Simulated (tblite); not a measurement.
# Geometry relaxation of C8H18O3 (part 1 of 2)

The run: geometry relaxation of C8H18O3. Method and program: GFN2-xTB geometry optimisation, gas phase (tblite 0.8.0).

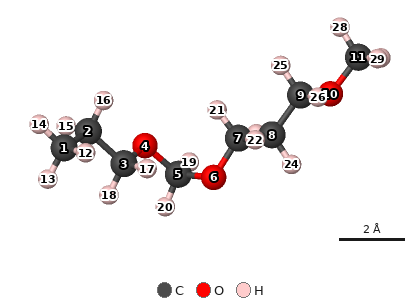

*The starting structure (ball-and-stick view, seen at a tilt; atoms are numbered from 1 in the order of the input).*

Bond lengths as drawn: C–C 1.51 to 1.54 Å, C–H 1.08 to 1.10 Å and C–O 1.41 to 1.44 Å.

Input
```
{"job": {"xc": "GFN2-xTB", "basis": "xTB", "kind": "relax"}, "charge": 0, "multiplicity": 1}
C     -4.882700     1.210900    -0.245200
C     -3.662800     0.567500    -0.853900
C     -2.858500    -0.225500     0.199000
O     -1.733900    -0.789500    -0.458900
C     -0.941800    -1.562400     0.460300
O     -0.297200    -0.752200     1.424800
C      0.729700     0.084000     0.876300
C      2.050800    -0.670400     0.749100
C      3.169100     0.233700     0.266200
O      4.352400    -0.539200     0.155100
C      5.451100     0.247000    -0.294900
H     -4.621300     1.910700     0.553200
H     -5.571300     0.463000     0.186500
H     -5.434200     1.768800    -1.014800
H     -3.953700    -0.095300    -1.662000
H     -3.017000     1.329900    -1.281200
H     -2.539500     0.449700     1.003400
H     -3.492000    -1.022300     0.621600
H     -0.207200    -2.124900    -0.121300
H     -1.565300    -2.289300     0.979600
H      0.410000     0.522200    -0.071000
H      0.861200     0.914300     1.583300
H      1.946300    -1.513000     0.068000
H      2.309200    -1.138300     1.704700
H      2.913700     0.669500    -0.708900
H      3.315200     1.049600     0.987200
H      6.336200    -0.391700    -0.361000
H      5.248900     0.668700    -1.279400
H      5.664500     1.052500     0.418700
```

The first line tells a small driver script what to run in tblite; the rest is the geometry in Å.

Command:
```bash
OMP_NUM_THREADS=1 python <driver script> task.json out
```

The program's output
```
step      E/eV     max force
  0   -1047.43522    1.518
  1   -1047.51115    0.484
  2   -1047.52792    0.328
  3   -1047.54085    0.355
  4   -1047.55240    0.367
  5   -1047.55774    0.185
  6   -1047.56019    0.101
  7   -1047.56152    0.083
  8   -1047.56250    0.103
  9   -1047.56312    0.068
 10   -1047.56350    0.045
 11   -1047.56382    0.043
 12   -1047.56419    0.049
 13   -1047.56458    0.050
 14   -1047.56488    0.034
 15   -1047.56488    0.034
 16   -1047.56500    0.025
 17   -1047.56519    0.019
 18   -1047.56523    0.020
 19   -1047.56535    0.016
 20   -1047.56541    0.016
 21   -1047.56550    0.018
 22   -1047.56558    0.024
 23   -1047.56568    0.026
 24   -1047.56578    0.023
 25   -1047.56588    0.022
 26   -1047.56599    0.024
 27   -1047.56610    0.020
 28   -1047.56617    0.019
 29   -1047.56623    0.018
 30   -1047.56627    0.014
 31   -1047.56631    0.014
 32   -1047.56633    0.011
 33   -1047.56635    0.010
 34   -1047.56638    0.012
 35   -1047.56640    0.012
 36   -1047.56643    0.012
 37   -1047.56646    0.009
 38   -1047.56648    0.010
 39   -1047.56649    0.010
 40   -1047.56652    0.012
 41   -1047.56654    0.010
 42   -1047.56655    0.009
 43   -1047.56657    0.008
 44   -1047.56659    0.009
 45   -1047.56661    0.010
 46   -1047.56663    0.009
 47   -1047.56665    0.010
 48   -1047.56668    0.010
 49   -1047.56671    0.012
 50   -1047.56674    0.014
 51   -1047.56677    0.014
 52   -1047.56679    0.012
 53   -1047.56683    0.015
 54   -1047.56688    0.016
 55   -1047.56692    0.014
 56   -1047.56695    0.013
 57   -1047.56699    0.013
 58   -1047.56702    0.016
 59   -1047.56705    0.015
 60   -1047.56707    0.011
 61   -1047.56709    0.009
 62   -1047.56711    0.011
 63   -1047.56714    0.013
 64   -1047.56717    0.013
 65   -1047.56720    0.011
 66   -1047.56723    0.014
 67   -1047.56727    0.016
 68   -1047.56732    0.017
 69   -1047.56736    0.017
 70   -1047.56740    0.016
 71   -1047.56744    0.015
 72   -1047.56748    0.013
 73   -1047.56751    0.011
 74   -1047.56753    0.010
 75   -1047.56755    0.011
 76   -1047.56757    0.012
 77   -1047.56760    0.010
 78   -1047.56762    0.009
 79   -1047.56763    0.008
 80   -1047.56765    0.008
 81   -1047.56767    0.008
 82   -1047.56768    0.008
 83   -1047.56770    0.008
 84   -1047.56771    0.007
 85   -1047.56772    0.007
 86   -1047.56774    0.008
 87   -1047.56775    0.008
 88   -1047.56777    0.009
 89   -1047.56778    0.009
 90   -1047.56780    0.007
 91   -1047.56781    0.008
 92   -1047.56782    0.009
 93   -1047.56784    0.009
 94   -1047.56786    0.008
 95   -1047.56788    0.010
 96   -1047.56791    0.011
 97   -1047.56794    0.013
 98   -1047.56798    0.016
 99   -1047.56805    0.017
100   -1047.56811    0.015
101   -1047.56815    0.011
102   -1047.56817    0.010
103   -1047.56820    0.011
104   -1047.56824    0.013
105   -1047.56829    0.015
106   -1047.56834    0.010
107   -1047.56838    0.011
108   -1047.56841    0.013
109   -1047.56844    0.011
110   -1047.56847    0.008
111   -1047.56848    0.006
112   -1047.56849    0.007
113   -1047.56849    0.007
114   -1047.56850    0.007
115   -1047.56851    0.005
116   -1047.56851    0.004
```

Trajectory as extended XYZ (Å, eV, eV/Å), 12 frames, from step=0 to step=116
```
29
Properties=species:S:1:pos:R:3:forces:R:3 step=0 energy=-1047.43522
C    -4.8827    1.2109   -0.2452   -0.8570   0.2050   0.2050
C    -3.6628    0.5675   -0.8539    0.4020  -0.2300   0.3850
C    -2.8585   -0.2255    0.1990   -0.3280   0.3060  -0.7300
O    -1.7339   -0.7895   -0.4589    0.5970  -0.7970   1.1460
C    -0.9418   -1.5624    0.4603    0.0140   0.9870  -0.4850
O    -0.2972   -0.7522    1.4248   -0.1900  -0.1000  -0.6090
C     0.7297    0.0840    0.8763   -0.1210  -0.1160   0.5280
C     2.0508   -0.6704    0.7491   -0.1180  -0.4180   0.0250
C     3.1691    0.2337    0.2662    0.2670  -0.3220   0.1150
O     4.3524   -0.5392    0.1551    0.3540   0.5430  -0.2260
C     5.4511    0.2470   -0.2949   -0.1340  -0.3870   0.3440
H    -4.6213    1.9107    0.5532    0.0430  -0.1210  -0.1420
H    -5.5713    0.4630    0.1865    0.3490   0.2650  -0.2310
H    -5.4342    1.7688   -1.0148    0.1400  -0.1660   0.2540
H    -3.9537   -0.0953   -1.6620   -0.0130  -0.2120  -0.0650
H    -3.0170    1.3299   -1.2812    0.1350   0.0910  -0.0130
H    -2.5395    0.4497    1.0034    0.0230  -0.1000   0.0070
H    -3.4920   -1.0223    0.6216    0.1220   0.0550   0.0110
H    -0.2072   -2.1249   -0.1213    0.0210   0.1440  -0.3220
H    -1.5653   -2.2893    0.9796   -0.1800   0.1010   0.3580
H     0.4100    0.5222   -0.0710   -0.0620  -0.1760  -0.1810
H     0.8612    0.9143    1.5833   -0.1350  -0.1740   0.0620
H     1.9463   -1.5130    0.0680   -0.0290   0.0450  -0.3110
H     2.3092   -1.1383    1.7047    0.0330   0.3440   0.0600
H     2.9137    0.6695   -0.7089   -0.0190   0.0490  -0.0570
H     3.3152    1.0496    0.9872    0.0780   0.1020  -0.0050
H     6.3362   -0.3917   -0.3610   -0.2730  -0.0800   0.0580
H     5.2489    0.6687   -1.2794   -0.0600   0.1190  -0.1130
H     5.6645    1.0525    0.4187   -0.0600   0.0440  -0.0690
29
Properties=species:S:1:pos:R:3:forces:R:3 step=10 energy=-1047.56350
C    -4.8915    1.2149   -0.2442    0.0090  -0.0010  -0.0070
C    -3.6546    0.5663   -0.8532   -0.0030   0.0050  -0.0100
C    -2.8657   -0.2201    0.1853   -0.0120   0.0090   0.0080
O    -1.7328   -0.8118   -0.4344   -0.0170   0.0050   0.0160
C    -0.9458   -1.5411    0.4516    0.0160  -0.0280   0.0190
O    -0.3007   -0.7544    1.4084   -0.0070   0.0120   0.0070
C     0.7291    0.0695    0.8875    0.0110   0.0020   0.0000
C     2.0523   -0.6847    0.7478    0.0110  -0.0160   0.0000
C     3.1734    0.2269    0.2690   -0.0050   0.0170   0.0030
O     4.3591   -0.5241    0.1507   -0.0050   0.0100  -0.0070
C     5.4448    0.2477   -0.2891    0.0110   0.0050  -0.0060
H    -4.6130    1.9053    0.5487    0.0110  -0.0030   0.0040
H    -5.5543    0.4619    0.1757    0.0070  -0.0120   0.0000
H    -5.4377    1.7673   -1.0042   -0.0050   0.0040  -0.0030
H    -3.9451   -0.1116   -1.6571    0.0110  -0.0030  -0.0010
H    -3.0054    1.3317   -1.2809    0.0090  -0.0090  -0.0020
H    -2.5365    0.4405    0.9986   -0.0180  -0.0040   0.0050
H    -3.4891   -1.0171    0.6197   -0.0160   0.0290   0.0110
H    -0.2272   -2.0880   -0.1716   -0.0130  -0.0240  -0.0360
H    -1.5533   -2.2511    1.0337   -0.0180  -0.0110  -0.0120
H     0.4167    0.4850   -0.0786    0.0080   0.0080   0.0050
H     0.8397    0.8850    1.6070   -0.0050   0.0150  -0.0010
H     1.9457   -1.5048    0.0379    0.0090  -0.0200  -0.0200
H     2.3207   -1.1126    1.7137    0.0260  -0.0060   0.0140
H     2.9120    0.6685   -0.7068   -0.0090   0.0180   0.0080
H     3.3231    1.0508    0.9851   -0.0080   0.0310  -0.0050
H     6.3023   -0.4189   -0.3479   -0.0020  -0.0110   0.0040
H     5.2505    0.6822   -1.2785    0.0010  -0.0110  -0.0020
H     5.6636    1.0648    0.4106    0.0010  -0.0100   0.0080
29
Properties=species:S:1:pos:R:3:forces:R:3 step=21 energy=-1047.56550
C    -4.8890    1.2149   -0.2469   -0.0100   0.0060  -0.0010
C    -3.6525    0.5672   -0.8554   -0.0010  -0.0020   0.0040
C    -2.8707   -0.2168    0.1896    0.0060  -0.0050   0.0060
O    -1.7402   -0.8136   -0.4284    0.0090  -0.0030  -0.0030
C    -0.9492   -1.5466    0.4520   -0.0030   0.0030   0.0020
O    -0.2998   -0.7612    1.4075    0.0070  -0.0020   0.0020
C     0.7302    0.0645    0.8884    0.0030   0.0000   0.0010
C     2.0562   -0.6847    0.7478    0.0030   0.0020   0.0010
C     3.1715    0.2345    0.2687   -0.0050   0.0100  -0.0010
O     4.3562   -0.5176    0.1493   -0.0090   0.0080  -0.0070
C     5.4468    0.2476   -0.2897    0.0000  -0.0010   0.0000
H    -4.6090    1.9029    0.5475    0.0010   0.0010   0.0000
H    -5.5495    0.4594    0.1726    0.0020  -0.0030   0.0000
H    -5.4382    1.7681   -1.0040   -0.0010   0.0080  -0.0100
H    -3.9397   -0.1139   -1.6575    0.0030   0.0030  -0.0070
H    -2.9998    1.3299   -1.2823    0.0010  -0.0020  -0.0030
H    -2.5443    0.4452    1.0022    0.0130   0.0110   0.0070
H    -3.5001   -1.0067    0.6268   -0.0130  -0.0070   0.0050
H    -0.2361   -2.0938   -0.1788   -0.0160  -0.0020  -0.0080
H    -1.5572   -2.2571    1.0329   -0.0020  -0.0080   0.0060
H     0.4210    0.4829   -0.0774   -0.0110  -0.0070   0.0000
H     0.8389    0.8811    1.6076   -0.0100  -0.0030   0.0060
H     1.9539   -1.5039    0.0350    0.0090  -0.0040   0.0090
H     2.3320   -1.1105    1.7130    0.0030  -0.0110  -0.0060
H     2.9055    0.6779   -0.7049    0.0050   0.0030  -0.0090
H     3.3190    1.0602    0.9836    0.0010   0.0060   0.0060
H     6.2993   -0.4255   -0.3458    0.0040  -0.0060   0.0030
H     5.2566    0.6807   -1.2800    0.0020   0.0020  -0.0070
H     5.6685    1.0629    0.4108    0.0080   0.0030   0.0030
29
Properties=species:S:1:pos:R:3:forces:R:3 step=31 energy=-1047.56631
C    -4.8895    1.2177   -0.2515   -0.0010   0.0030  -0.0020
C    -3.6511    0.5686   -0.8545    0.0060  -0.0030   0.0070
C    -2.8725   -0.2134    0.1953    0.0120  -0.0060   0.0050
O    -1.7450   -0.8169   -0.4218    0.0080  -0.0020  -0.0050
C    -0.9548   -1.5559    0.4541    0.0010  -0.0030   0.0000
O    -0.2962   -0.7789    1.4102    0.0030  -0.0020  -0.0050
C     0.7271    0.0554    0.8905    0.0020   0.0010  -0.0020
C     2.0600   -0.6816    0.7463   -0.0010   0.0030   0.0000
C     3.1701    0.2452    0.2665   -0.0030   0.0020   0.0010
O     4.3543   -0.5079    0.1451   -0.0030   0.0000  -0.0010
C     5.4513    0.2494   -0.2915    0.0000   0.0000   0.0010
H    -4.6114    1.9056    0.5436    0.0000   0.0040   0.0030
H    -5.5515    0.4626    0.1662   -0.0020  -0.0010  -0.0010
H    -5.4353    1.7713   -1.0107   -0.0010   0.0040  -0.0100
H    -3.9348   -0.1136   -1.6571    0.0020   0.0010   0.0040
H    -2.9963    1.3299   -1.2807   -0.0020   0.0010   0.0000
H    -2.5420    0.4514    1.0041    0.0040   0.0060   0.0040
H    -3.5056   -0.9984    0.6365   -0.0030  -0.0030   0.0020
H    -0.2486   -2.1042   -0.1839   -0.0050  -0.0030   0.0030
H    -1.5628   -2.2661    1.0361   -0.0030   0.0000  -0.0020
H     0.4110    0.4726   -0.0735    0.0000  -0.0050  -0.0020
H     0.8295    0.8713    1.6115   -0.0010  -0.0010   0.0000
H     1.9659   -1.5028    0.0345   -0.0070   0.0060  -0.0020
H     2.3414   -1.1071    1.7101    0.0010   0.0010  -0.0010
H     2.9033    0.6903   -0.7063   -0.0020  -0.0060  -0.0010
H     3.3170    1.0697    0.9830    0.0020  -0.0020   0.0030
H     6.2976   -0.4322   -0.3434    0.0030   0.0020  -0.0030
H     5.2692    0.6828   -1.2834   -0.0050   0.0000   0.0020
H     5.6798    1.0630    0.4089   -0.0040   0.0020   0.0020
29
Properties=species:S:1:pos:R:3:forces:R:3 step=42 energy=-1047.56655
C    -4.8888    1.2201   -0.2540    0.0040   0.0000  -0.0030
C    -3.6477    0.5694   -0.8507    0.0040  -0.0020   0.0050
C    -2.8684   -0.2113    0.1999    0.0030  -0.0020   0.0010
O    -1.7432   -0.8171   -0.4198   -0.0020  -0.0050   0.0020
C    -0.9563   -1.5615    0.4545    0.0010  -0.0010   0.0020
O    -0.2935   -0.7882    1.4107   -0.0040   0.0020   0.0010
C     0.7250    0.0520    0.8904   -0.0020  -0.0040  -0.0010
C     2.0599   -0.6802    0.7451    0.0000  -0.0020  -0.0020
C     3.1692    0.2472    0.2656    0.0010   0.0000   0.0000
O     4.3531   -0.5063    0.1436    0.0010   0.0000  -0.0020
C     5.4502    0.2517   -0.2917    0.0000   0.0010   0.0010
H    -4.6153    1.9100    0.5413    0.0030  -0.0040  -0.0020
H    -5.5542    0.4663    0.1610    0.0040   0.0030  -0.0030
H    -5.4289    1.7728   -1.0184   -0.0020   0.0000   0.0000
H    -3.9299   -0.1154   -1.6519    0.0050   0.0070   0.0030
H    -2.9930    1.3304   -1.2781   -0.0020  -0.0040   0.0000
H    -2.5349    0.4538    1.0076   -0.0020   0.0020  -0.0040
H    -3.5019   -0.9953    0.6428    0.0020   0.0040   0.0010
H    -0.2539   -2.1145   -0.1838    0.0020   0.0060  -0.0030
H    -1.5678   -2.2691    1.0359    0.0000   0.0040   0.0020
H     0.4068    0.4665   -0.0741   -0.0040  -0.0010   0.0020
H     0.8229    0.8689    1.6111    0.0030  -0.0040  -0.0030
H     1.9649   -1.4999    0.0318    0.0010  -0.0030  -0.0010
H     2.3431   -1.1071    1.7079   -0.0030   0.0000   0.0000
H     2.9021    0.6922   -0.7071   -0.0010  -0.0020  -0.0010
H     3.3175    1.0713    0.9823   -0.0040  -0.0010   0.0030
H     6.2974   -0.4290   -0.3443   -0.0020   0.0010  -0.0030
H     5.2676    0.6861   -1.2832    0.0000   0.0020   0.0050
H     5.6781    1.0643    0.4101   -0.0050   0.0030  -0.0020
```

Timing: the GFN2-xTB geometry optimisation behind this (29 atoms in its input) needed 1.6 s on one thread of Arm Neoverse N1. The host was shared, so the time is rough.
